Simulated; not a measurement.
**Simulated STM of Fe(100)-(2x1)-Ce surface alloy**

Aim: Tersoff-Hamann images and vacuum spectra of Fe(100)-(2x1)-Ce surface alloy.

Calculated with an electronic-structure code; plane-wave DFT, PBE-D3(BJ), built-in PAW, in the first sound run; inputs show where later runs differ.

In doubt: a part-filled 4f shell, where there is one, can sit in one of many states, so energies may not be the lowest and differences between runs may mislead.

## 1. Starting point

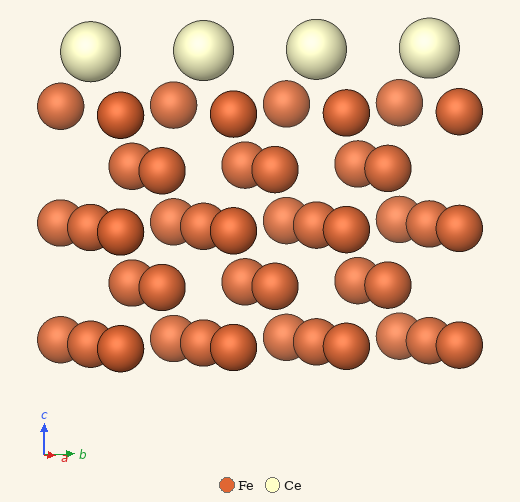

Start, viewed from the side, with the c axis up; iron orange, cerium light yellow. 1×3×1 cells are drawn. Some periodic images of atoms are drawn too.

The cell holds 10 atoms: 9 Fe and 1 Ce. Cell: a = 5.740 Å, b = 2.870 Å, c = 24.192 Å, α = 90.0°, β = 90.0°, γ = 90.0°. Vacuum lies along c.

## 2. Relaxation

The structure is relaxed first, because levels and dipoles at a surface follow the positions of the outer atoms.

input.yaml reads:

```yaml
crystal:
  lattice:
    - [5.74, 0.0, 0.0]
    - [0.0, 2.87, 0.0]
    - [0.0, 0.0, 24.192]
  atoms:
    - { symbol: Fe, position: [0.0, 0.0, 0.3513558201], spin: 2.5 }
    - { symbol: Fe, position: [0.5, 0.0, 0.3513558201], spin: 2.5 }
    - { symbol: Fe, position: [0.25, 0.5, 0.4106729497], spin: 2.5 }
    - { symbol: Fe, position: [0.75, 0.5, 0.4106729497], spin: 2.5 }
    - { symbol: Fe, position: [0.0, 0.0, 0.4699900794], spin: 2.5 }
    - { symbol: Fe, position: [0.5, 0.0, 0.4699900794], spin: 2.5 }
    - { symbol: Fe, position: [0.25, 0.5, 0.529307209], spin: 2.5 }
    - { symbol: Fe, position: [0.75, 0.5, 0.529307209], spin: 2.5 }
    - { symbol: Fe, position: [0.0, 0.0, 0.5886243386], spin: 2.5 }
    - { symbol: Ce, position: [0.5, 0.0, 0.6486441799] }
magnetization:
  spin_polarized: true
kpoints:
  mp_grid: { grid: [5, 10, 1] }
hamiltonian:
  xc: pbe
  dispersion: d3bj
scf:
  occupations: { method: fermi_dirac, width: 0.1 }
  convergence: { dr2_threshold: 1.0e-08 }
efield:
  axis: 3
  dipole_correction: true
  ramp_position: 0.97
  ramp_width: 0.06
relax:
  f_tol: 0.015
  max_steps: 90
  constraints: [{ sites: [0, 1, 2, 3] }]
output:
  write_potential: true
  write_density: true
  volumetric_format: npy
```

On the command line:

```console
$ dft run input.yaml --threads 4 --pin off --max-ram 6144MiB --backend cpu --events-out ev --progress --plain --runs-dir out
```

Numbers of over 12 decimals in the logs are rounded to 6 here.

Output:

```text
Engine: dft, aarch64-unknown-linux-gnu
Pseudopotentials: kind: paw
Pseudopotential: Fe, paw, valence charge 16, recommended cutoff 420 eV (normal), Fe.paw
Pseudopotential: Ce, paw, valence charge 12, recommended cutoff 420 eV (normal), Ce.paw
Functional definition: PBE
  parameter kappa = 0.804
  parameter beta = 0.066725
  exchange = pbe_x(kappa = kappa, mu = beta*pi^2/3)
  correlation = pbe_c(beta = beta)
Crystal: 10 atoms, lattice volume = 398.534 Å³
Basis set: ecut = 420 eV, 7807 PW (Γ), exchange–correlation on 80×40×324 points (8 copies of the dense FFT grid, shifted against one another)
Bands: 108, of which v1, the nominal top of the filled ones, is band 78 counted from 1 (77 counted from 0)
Symmetry: 4 space group operations
k-points: 18 of 50
Non-local potential: Fe, projectors of the file, l = 0: 3, l = 1: 2, l = 2: 3, l = 3: 1
Non-local potential: Ce, projectors of the file, l = 0: 3, l = 1: 2, l = 2: 2, l = 3: 3
PAW form: soft (Blöchl's): semilocal exchange-correlation on the pseudo side does not see the compensation charge
PAW one-centre angular grid: Fe, 590 points (default); XC on 64 Gauss nodes
PAW one-centre angular grid: Ce, 590 points (default); XC on 64 Gauss nodes
Initial density: superposition of atomic densities (neutral atoms: chi_scale 0, normalization atom)
Starting moments: Σ|m| = 22.5 μB on 9 of 10 sites
Initial wavefunctions: pseudopotential atomic-orbital guess
Functional: x = pbe(κ = 0.804, μ = 0.219515), c = pbe(β = 0.066725)
SCF iter   1: F=—  HF=-46896.017300 eV  |F-HF|=—  |Δ(HF+E_count)|=         —  Δρ=3.76e-2 (↑2.06e-2 ↓3.76e-2)  dr2=2.90e1  dr2_m=2.05e0  M=21.651 μB ∫|m|=23.331 μB  β_m=1.00  ethr=3.10e-3  p=-0.000 e·Å  D=-6.31e-7 V/Å  ΔV_dip=0.00 eV  dr2_dipole=1.63e-1  V_vac-E_F(+/−)=7.29/7.29 eV  ⟨swp⟩=9.2  Hψ=18737  notcnv=0  defer=19
Mixer restart at iter 1: flushing history
efield: sawtooth ramp at fractional position 0.9700 (set: `efield.ramp_position`, or a place that a band, a saddle search or an elastic batch's reference lends), width 0.0600; the density the first Hamiltonian is built on has a dipole p = -0.000 e·Å; the dipole correction subtracts the counter field D = -6.31e-7 V/Å, which shifts the + side's vacuum level by +0.00 eV against the − side's; the planar-averaged density in the ramp window peaks in size at 4.9e-6 e/Å³
preconditioner: auto → LDOS  [metal: Δε(μ)=0.021 eV  Ē_g=5.365 eV  σ=0.100 eV  W_gap=0.05  n_scr=74 (ndim 8)  ℏωp=16.8 eV  f_vac=0.560  D(μ)=17.42/eV (n_scr^D=154)]
spin=Collinear: LDOS preconditioning applied to the charge; magnetization (m = ρ↑ − ρ↓) channel mixes plain (no charge-response kernel on spin).
SCF iter   2: F=—  HF=-46893.516602 eV  |F-HF|=—  |Δ(HF+E_count)|=    2.50e0  Δρ=1.20e-2 (↑1.20e-2 ↓1.19e-2)  dr2=6.48e0  dr2_m=2.21e-1  M=21.667 μB ∫|m|=24.365 μB  β_m=0.38  ethr=3.10e-3  p=0.036 e·Å  D=1.64e-2 V/Å  ΔV_dip=-0.40 eV  dr2_dipole=7.54e-2  V_vac-E_F(+/−)=5.39/5.79 eV  ⟨swp⟩=3.0  Hψ=6944  notcnv=0  defer=66
density mixer auto → msr1: a metal under ldos (density of states about μ 3.43 of a free-electron gas's, 74 screened modes)
SCF iter   3: F=—  HF=-46895.758489 eV  |F-HF|=—  |Δ(HF+E_count)|=    2.24e0  Δρ=6.90e-3 (↑6.90e-3 ↓6.04e-3)  dr2=9.54e-1  dr2_m=5.75e-2  M=21.498 μB ∫|m|=24.967 μB  β_m=0.49  ethr=3.10e-3  p=0.078 e·Å  D=3.52e-2 V/Å  ΔV_dip=-0.85 eV  dr2_dipole=3.33e-2  V_vac-E_F(+/−)=3.70/4.56 eV  ⟨swp⟩=3.2  Hψ=5954  notcnv=0  defer=62
SCF iter   4: F=—  HF=-46897.151287 eV  |F-HF|=—  |Δ(HF+E_count)|=    1.39e0  Δρ=5.12e-3 (↑5.12e-3 ↓4.26e-3)  dr2=2.58e-1  dr2_m=4.40e-2  M=21.574 μB ∫|m|=25.600 μB  β_m=0.59  ethr=6.11e-4  p=0.120 e·Å  D=5.46e-2 V/Å  ΔV_dip=-1.32 eV  dr2_dipole=3.98e-2  V_vac-E_F(+/−)=2.69/4.01 eV  ⟨swp⟩=4.1  Hψ=7003  notcnv=0  defer=50
SCF iter   5: F=—  HF=-46897.570265 eV  |F-HF|=—  |Δ(HF+E_count)|=         —  Δρ=5.18e-3 (↑5.10e-3 ↓5.18e-3)  dr2=3.75e-2  dr2_m=8.78e-2  M=21.922 μB ∫|m|=26.346 μB  β_m=0.59  ethr=1.65e-4  p=0.134 e·Å  D=6.07e-2 V/Å  ΔV_dip=-1.47 eV  dr2_dipole=1.16e-2  V_vac-E_F(+/−)=2.45/3.91 eV  ⟨swp⟩=3.2  Hψ=7236  notcnv=0  defer=48
SCF iter   6: F=—  HF=-46897.600392 eV  |F-HF|=—  |Δ(HF+E_count)|=   3.01e-2  Δρ=3.11e-3 (↑3.11e-3 ↓2.40e-3)  dr2=1.62e-2  dr2_m=2.37e-2  M=21.822 μB ∫|m|=26.550 μB  β_m=0.79  ethr=2.40e-5  p=0.135 e·Å  D=6.11e-2 V/Å  ΔV_dip=-1.48 eV  dr2_dipole=4.82e-8  V_vac-E_F(+/−)=2.36/3.84 eV  ⟨swp⟩=2.1  Hψ=6352  notcnv=0  defer=48
SCF iter   7: F=—  HF=-46897.624498 eV  |F-HF|=—  |Δ(HF+E_count)|=   2.41e-2  Δρ=1.34e-3 (↑1.03e-3 ↓1.34e-3)  dr2=8.12e-3  dr2_m=3.29e-3  M=21.711 μB ∫|m|=26.748 μB  β_m=0.86  ethr=1.04e-5  p=0.126 e·Å  D=5.71e-2 V/Å  ΔV_dip=-1.38 eV  dr2_dipole=9.07e-4  V_vac-E_F(+/−)=2.48/3.87 eV  ⟨swp⟩=2.5  Hψ=6843  notcnv=0  defer=48
SCF iter   8: F=—  HF=-46897.629978 eV  |F-HF|=—  |Δ(HF+E_count)|=   5.48e-3  Δρ=7.77e-4 (↑7.77e-4 ↓4.57e-4)  dr2=3.61e-3  dr2_m=7.33e-4  M=21.634 μB ∫|m|=26.862 μB  β_m=0.91  ethr=5.20e-6  p=0.122 e·Å  D=5.56e-2 V/Å  ΔV_dip=-1.34 eV  dr2_dipole=2.87e-4  V_vac-E_F(+/−)=2.52/3.87 eV  ⟨swp⟩=2.4  Hψ=7286  notcnv=0  defer=48
SCF iter   9: F=—  HF=-46897.631954 eV  |F-HF|=—  |Δ(HF+E_count)|=   1.98e-3  Δρ=7.77e-4 (↑7.77e-4 ↓3.66e-4)  dr2=6.78e-3  dr2_m=3.59e-4  M=21.595 μB ∫|m|=26.905 μB  β_m=0.73  ethr=2.31e-6  p=0.121 e·Å  D=5.51e-2 V/Å  ΔV_dip=-1.33 eV  dr2_dipole=1.35e-3  V_vac-E_F(+/−)=2.54/3.88 eV  ⟨swp⟩=2.4  Hψ=7497  notcnv=0  defer=48
SCF iter  10: F=—  HF=-46897.631329 eV  |F-HF|=—  |Δ(HF+E_count)|=   6.26e-4  Δρ=1.61e-4 (↑1.61e-4 ↓1.33e-4)  dr2=4.09e-4  dr2_m=5.37e-5  M=21.572 μB ∫|m|=26.934 μB  β_m=0.74  ethr=2.31e-6  p=0.120 e·Å  D=5.47e-2 V/Å  ΔV_dip=-1.32 eV  dr2_dipole=8.75e-5  V_vac-E_F(+/−)=2.56/3.89 eV  ⟨swp⟩=2.3  Hψ=6489  notcnv=0  defer=48
SCF iter  11: F=—  HF=-46897.631476 eV  |F-HF|=—  |Δ(HF+E_count)|=   1.48e-4  Δρ=1.67e-4 (↑1.67e-4 ↓1.04e-4)  dr2=2.07e-4  dr2_m=2.33e-5  M=21.567 μB ∫|m|=26.941 μB  β_m=0.65  ethr=2.62e-7  p=0.120 e·Å  D=5.44e-2 V/Å  ΔV_dip=-1.32 eV  dr2_dipole=2.59e-5  V_vac-E_F(+/−)=2.57/3.89 eV  ⟨swp⟩=2.3  Hψ=6022  notcnv=0  defer=48
SCF iter  12: F=—  HF=-46897.631525 eV  |F-HF|=—  |Δ(HF+E_count)|=   4.89e-5  Δρ=6.76e-5 (↑6.76e-5 ↓4.77e-5)  dr2=6.31e-5  dr2_m=6.69e-6  M=21.556 μB ∫|m|=26.946 μB  β_m=0.72  ethr=1.33e-7  p=0.119 e·Å  D=5.42e-2 V/Å  ΔV_dip=-1.31 eV  dr2_dipole=1.50e-5  V_vac-E_F(+/−)=2.58/3.89 eV  ⟨swp⟩=2.1  Hψ=5772  notcnv=0  defer=48
[...]
SCF iter   2: F=—  HF=-46898.831933 eV  |F-HF|=—  |Δ(HF+E_count)|=   4.79e-5  Δρ=2.02e-5 (↑1.99e-5 ↓2.02e-5)  dr2=1.17e-5  dr2_m=1.17e-7  M=20.951 μB ∫|m|=24.762 μB  β_m=0.34  ethr=2.68e-8  p=0.080 e·Å  D=3.62e-2 V/Å  ΔV_dip=-0.88 eV  dr2_dipole=3.56e-6  V_vac-E_F(+/−)=2.98/3.85 eV  ⟨swp⟩=1.9  Hψ=5255  notcnv=0  defer=62
density mixer auto → msr1: a metal under ldos (density of states about μ 2.89 of a free-electron gas's, 74 screened modes)
SCF iter   3: F=—  HF=-46898.831932 eV  |F-HF|=—  |Δ(HF+E_count)|=   1.02e-6  Δρ=1.90e-5 (↑1.90e-5 ↓1.01e-5)  dr2=1.86e-6  dr2_m=5.24e-7  M=20.951 μB ∫|m|=24.762 μB  β_m=0.60  ethr=7.52e-9  p=0.080 e·Å  D=3.62e-2 V/Å  ΔV_dip=-0.88 eV  dr2_dipole=5.99e-7  V_vac-E_F(+/−)=2.98/3.85 eV  ⟨swp⟩=2.0  Hψ=4940  notcnv=0  defer=62
SCF iter   4: F=—  HF=-46898.831934 eV  |F-HF|=—  |Δ(HF+E_count)|=   1.30e-6  Δρ=6.52e-6 (↑6.52e-6 ↓4.41e-6)  dr2=4.07e-7  dr2_m=4.86e-8  M=20.951 μB ∫|m|=24.762 μB  β_m=0.57  ethr=1.19e-9  p=0.080 e·Å  D=3.62e-2 V/Å  ΔV_dip=-0.88 eV  dr2_dipole=1.46e-9  V_vac-E_F(+/−)=2.98/3.85 eV  ⟨swp⟩=2.0  Hψ=5559  notcnv=0  defer=62
SCF iter   5: F=—  HF=-46898.831934 eV  |F-HF|=—  |Δ(HF+E_count)|=   1.80e-7  Δρ=4.44e-6 (↑4.44e-6 ↓2.12e-6)  dr2=5.90e-8  dr2_m=2.54e-8  M=20.951 μB ∫|m|=24.762 μB  β_m=0.57  ethr=2.61e-10  p=0.080 e·Å  D=3.62e-2 V/Å  ΔV_dip=-0.88 eV  dr2_dipole=2.16e-9  V_vac-E_F(+/−)=2.98/3.85 eV  ⟨swp⟩=2.3  Hψ=6509  notcnv=0  defer=62
SCF iter   6: F=—  HF=-46898.831934 eV  |F-HF|=—  |Δ(HF+E_count)|=   4.42e-8  Δρ=2.43e-6 (↑2.43e-6 ↓1.14e-6)  dr2=1.98e-8  dr2_m=9.48e-9  M=20.951 μB ∫|m|=24.762 μB  β_m=0.57  ethr=3.78e-11  p=0.080 e·Å  D=3.62e-2 V/Å  ΔV_dip=-0.88 eV  dr2_dipole=2.52e-10  V_vac-E_F(+/−)=2.98/3.85 eV  ⟨swp⟩=3.5  Hψ=8353  notcnv=0  defer=62
SCF iter   7: F=—  HF=-46898.831934 eV  |F-HF|=—  |Δ(HF+E_count)|=   1.34e-8  Δρ=7.94e-7 (↑7.94e-7 ↓6.56e-7)  dr2=2.53e-9  dr2_m=1.60e-9  M=20.951 μB ∫|m|=24.762 μB  β_m=0.69  ethr=1.27e-11  p=0.080 e·Å  D=3.62e-2 V/Å  ΔV_dip=-0.88 eV  dr2_dipole=5.06e-11  V_vac-E_F(+/−)=2.98/3.85 eV  ⟨swp⟩=2.1  Hψ=5592  notcnv=0  defer=62
SCF iter   8: F=-46898.831934 eV  HF=-46898.831934 eV  |F-HF|=4.34e-9  |Δ(HF+E_count)|=   5.93e-9  Δρ=8.74e-7 (↑4.49e-7 ↓8.74e-7)  dr2=5.17e-9  dr2_m=7.55e-10  M=20.951 μB ∫|m|=24.762 μB  ethr=1.62e-12  p=0.080 e·Å  D=3.62e-2 V/Å  ΔV_dip=-0.88 eV  dr2_dipole=2.01e-10  V_vac-E_F(+/−)=2.98/3.85 eV  ⟨swp⟩=6.0  Hψ=23884  notcnv=0
WARN: dispersion: an atom stands within reach of a switch of its C6 between two reference coordination numbers of its element: through that C6 alone, e_disp changes by 0.025 eV or more while the distances to its neighbours run over a stretch of 0.05 Å that contains this geometry (sites counted from 0 in the run's list of atoms or, in a supercell that it derives, in that cell's: here a list of 10) — site 0 (Fe): coordination number 5.341 (about 4.85 to 5.83 with every neighbour 0.05 Å farther or nearer), switch near 5.393 between the references 1.648 (weight 0.96) and 9.138 (weight 0.04), e_disp changing by some 0.15 eV; [rest of the remark cut]
SCF 11 converged in 8 iterations: F = -46898.831934 eV  dr2 = 5.17e-9
relax step  11: F+E_penalty+E_count = -46898.83193385 eV  Δ(F+E_penalty+E_count) = -5.364e-5 eV  max|allowed force component| = 1.287e-2 eV/Å  Δτ_max = 0.0016 Å  (8 SCF iters, accepted)
NSCF: frozen V_eff on 18 k-points
the band table was solved once a step of the walk had ended and its energy, with any forces and stress, was formed, with the checks that follow a solve (17626 applications of the Hamiltonian). They found nothing against the state; the energy, forces and stress were not computed again (output.eigenvalues in the input reference)
WARN: The output density's exchange-correlation potential varies sharply where the density is thin. Do not read a vacuum level from v_tot or v_xc, or from such a field of the output density. On a cell that repeats whose density bears no net charge and no dipole along the vacuum's axis use v_es (v_loc + v_h of the components); under efield.dipole_correction with no amplitude use v_es + v_field, which holds any externa [...]
SCF converged after 8 iterations
Magnetization: 20.9514 μB (88.4757 up, 67.5243 down)
Absolute magnetization: 24.7628 μB (∫|ρ↑−ρ↓|, with the PAW one-centre terms)
Spin contamination: 1.4526 ħ² per cell (⟨S²⟩ above its minimum at these occupations)
Per-site moments (μB) at R_I (Å): [(2.957271, 1.025266), (2.960340, 1.025266), (2.409157, 1.025266), (2.409157, 1.025266), (2.545630, 1.010914), (2.389162, 1.014755), (2.052871, 1.000702), (2.052871, 1.000702), (2.497516, 1.000702), (-0.963557, 1.153414)]
Free energy (F): -46898.831934 eV
Harris-Foulkes:  -46898.831934 eV  (|F-HF|=4.34e-9)
Internal energy: -46898.410346 eV  (E = F + TS)
E sigma→0 (E₀):  -46898.621140 eV
Entropy (-TS):   -0.421588 eV (-42.159 meV/atom)
Fermi energy:    3.668155 eV
Dipole field:    D = 0.036221 V/Å  (p = 0.079775 e·Å, saw-weighted, corrected)
Work function:   Φ+ = 2.9775 eV   Φ− = 3.8538 eV
Levels:          The Fermi level and band energies are counted from a zero that moves with the ramp; work functions are not
--- Per-component energies (eV) ---
  E_band       = -4183.507766
  E_kinetic    = 3513.388205
  E_local      = -288004.410752  (includes V_loc(G=0)·N_el)
  E_nonlocal   = 1950.230297
  E_hartree    = 141316.594905
  E_xc         = -1274.483978
  E_vxc        = -1600.866811  (∫ρ·V_xc dr)
  E_paw        = -17790.842182  (= ΣΔE_a)
  E_vpaw       = -2679.401763  (= ΣTr[D̂ρ^β])
  E_aug_tail   = 0.007490  (compensation charges beyond the density's cutoff)
  E_efield     = 0.001445  (sawtooth field / dipole correction)
  E_vefield    = 4.369809  (∫n·V_field dr)
  E_ewald      = 113394.031334
  E_disp       = -2.927110  (pairwise vdW)
  E_smearing   = -0.421588  (= −TS)
  E_closure    = -0.000000  (closes the sum)
  Σ components = -46898.831934   (vs F -46898.831934, Δ=0.00e0)
--- Forces (eV/Å), atoms counted from 1 ---
  atom   1  Fe     0.00000000     0.00000000    -0.61803449
  atom   2  Fe     0.00000000     0.00000000    -0.14628023
  atom   3  Fe     0.22291981     0.00000000     0.38292908
  atom   4  Fe    -0.22291981     0.00000000     0.38292908
  atom   5  Fe     0.00000000     0.00000000     0.01258453
  atom   6  Fe     0.00000000     0.00000000    -0.00836852
  atom   7  Fe    -0.01287047     0.00000000    -0.00852446
  atom   8  Fe     0.01287047     0.00000000    -0.00852446
  atom   9  Fe     0.00000000     0.00000000     0.01017215
  atom  10  Ce     0.00000000     0.00000000     0.00109019
  max |Σ_I F_I| component: 2.71e-5 eV/Å
--- Band table (eV; the first three rows and the last of 36) ---
  k-point 0 ↑: bands = [... 74 lower, 2.1458, 2.1659, 2.2287, 2.3769, 2.4032, 2.6068, 2.6719, 2.7087, ... 26 higher]
  k-point 1 ↑: bands = [... 74 lower, 2.2074, 2.3139, 2.3355, 2.3997, 2.4171, 2.5954, 2.6151, 2.6621, ... 26 higher]
  k-point 2 ↑: bands = [... 74 lower, 2.2604, 2.2970, 2.3493, 2.3986, 2.4609, 2.5190, 2.6041, 2.6239, ... 26 higher]
  k-point 17 ↓: bands = [... 74 lower, 4.3812, 4.5760, 4.6484, 4.6498, 4.6870, 4.7302, 4.8172, 4.9526, ... 26 higher]
--- Relaxed structure (11 steps of the walk, 11 accepted, 0 SCFs on fresh bases) ---
  F+E_penalty+E_count = -46898.83193385 eV   max|allowed force component| = 1.287e-2 eV/Å
  atoms:
    - { symbol: Fe, position: [0.0, 0.0, 0.3513558201] }
    - { symbol: Fe, position: [0.5, 0.0, 0.3513558201] }
    - { symbol: Fe, position: [0.25, 0.5, 0.410673] }
    - { symbol: Fe, position: [0.750000, 0.5, 0.410673] }
    - { symbol: Fe, position: [0.0, 0.0, 0.471237] }
    - { symbol: Fe, position: [0.5, 0.0, 0.471517] }
    - { symbol: Fe, position: [0.248046, 0.5, 0.528508] }
    - { symbol: Fe, position: [0.751954, 0.5, 0.528508] }
    - { symbol: Fe, position: [0.0, 0.0, 0.583948] }
    - { symbol: Ce, position: [0.5, 0.0, 0.607671] }
```

Elapsed: 15 min, on 4 threads of Arm Neoverse V1, shared host; peak memory 2.3 GiB.

Relaxation path:

```tsv
step	energy less that of the first step (eV)	largest force component (eV/Å)
1	0.0000	2.5155
2	-0.4494	1.5481
3	-0.7431	1.2769
4	-0.9723	0.8476
5	-1.1332	0.4424
6	-1.1420	2.5879
7	-1.1944	0.3404
8	-1.1980	0.2008
9	-1.1998	0.2065
10	-1.2003	0.0383
11	-1.2004	0.0129
```

Forces are held to the 4 operations that the run works with; a distortion that breaks them can't arise in this run.

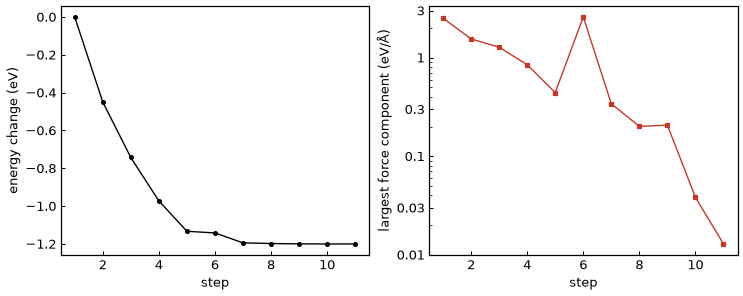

Energy and largest force along the relaxation.

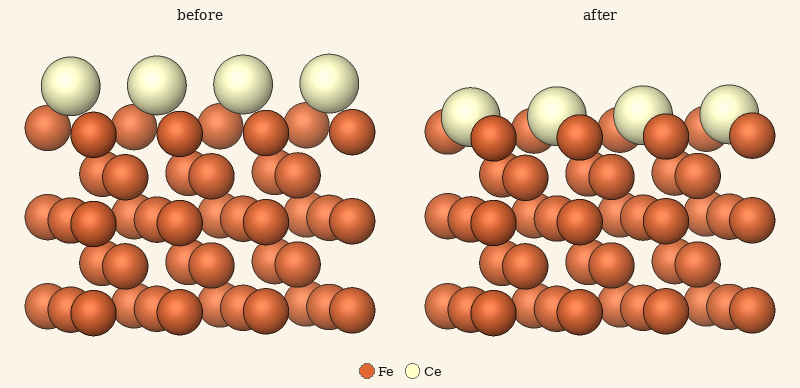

The structure before and after the relaxation, drawn at the same scale.

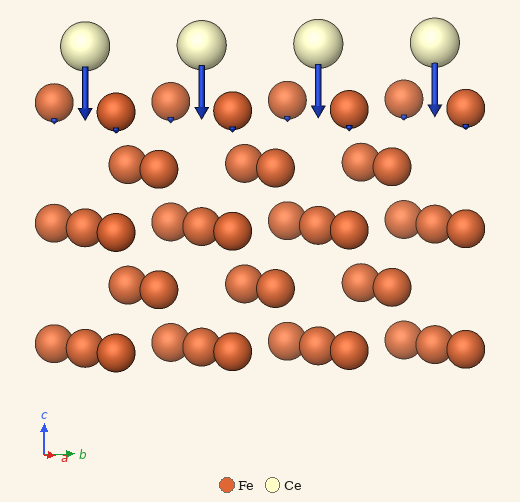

Displacements in the relaxation, exaggerated; the longest in the cell stands for 0.99 Å. 1×3×1 cells are drawn. Some periodic images of atoms are drawn too.

The atoms that moved most (Å):

```tsv
atom	dx	dy	dz	length
Ce10	0.000	0.000	-0.991	0.991
Fe9	0.000	0.000	-0.113	0.113
Fe6	0.000	0.000	0.037	0.037
Fe5	0.000	0.000	0.030	0.030
Fe7	-0.011	0.000	-0.019	0.022
Fe8	0.011	0.000	-0.019	0.022
```

This step gave:

| Property | Result |
| --- | --- |
| energy at zero smearing | -46898.6211 eV |
| total moment | 20.95 μB |
| work function, upper face | 2.978 eV |
| work function, lower face | 3.854 eV |
| dipole along the normal | 0.07978 e·Å |
| step between the vacuum levels | -0.8763 eV |

Site moment by atom:

```tsv
atom	site moment (μB)
Fe1	2.96
Fe2	2.96
Fe3	2.41
Fe4	2.41
Fe5	2.55
Fe6	2.39
Fe7	2.05
Fe8	2.05
Fe9	2.50
Ce10	-0.96
```

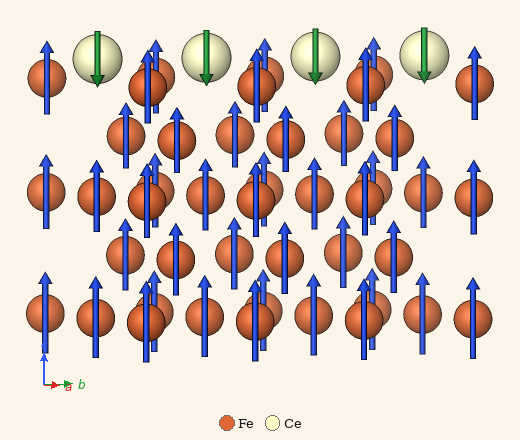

Site moment as arrows, the longest 2.96 μB. Up and down stand for the sign. Arrows give size and sign along the axis of quantisation, drawn up and down the page. Each arrow also spans its atom, so small moments look longer than they are. The two directions have two colours. 1×3×1 cells are drawn. Some periodic images of atoms are drawn too.

The relaxation took 11 steps and lowered the energy by 1.2 eV; the largest force on the free atoms ends at 0.013 eV/Å.

The work function of the upper face is 2.98 eV.

(Part 1 of 3 ends here.)

[Logs are printed without paths, hosts, clocks, repeated set-up lines and the standing remarks that a program may print on its own settings, such as how far it seeks lower states.]

[Hosts, paths, dates, database ids (printed as entryN), source tags and the programs' standing remarks are cut or masked in the printed files.]
